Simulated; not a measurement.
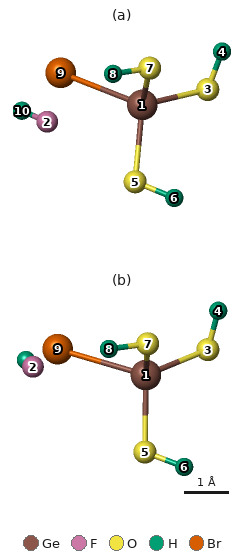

The structure of GeH4O3BrF before (top) and after (bottom) a relaxation, at one scale.

Style: ball-and-stick. Shown at a tilt.

The run was meant to prepare an end point of a later path (reaction) calculation, from a guessed geometry; whether the relaxed structure still is that end point isn't judged here.

All numbers below come from RKS PBE/def2-SVP. Settings: no spin polarisation; force threshold 0.03 eV/Å; at most 50 steps.

Q: Describe what moved and what it gained.

A: The largest move after the best rigid fit is that of F2, 0.59 Å. By element the largest moves are F 0.59 Å, H 0.38 Å, Br 0.34 Å, O 0.29 Å, Ge 0.15 Å. Some distances before and after: Br9–H10 2.741 → 2.290 Å, Ge1–Br9 2.386 → 2.358 Å, F2–H10 0.934 → 0.954 Å, O7–H8 0.981 → 0.990 Å. Bond angles that change, for instance: O7–Ge1–Br9 113.3° → 108.6°, O3–Ge1–Br9 109.7° → 112.9°, O3–Ge1–O7 105.0° → 107.6°. After 7 accepted moves (8 points after the start) the energy has fallen by 0.150 eV. Largest force component: 0.45 eV/Å at the start, 0.014 eV/Å at the end. The line search rejected the trial step at point 5 of the run, counted from 0.

The PBE/def2-SVP relaxation behind this (10 atoms in its input) took 13 s (wall time) on 4 threads of Intel Xeon 6975P-C (Granite Rapids), with a peak memory of 0.24 GiB. Command: `dft run input.yaml --threads 4 --pin off --max-ram 5120MiB --backend cpu --events-out ev --progress --plain --runs-dir out`. The host was shared with other jobs. The program was a development build.
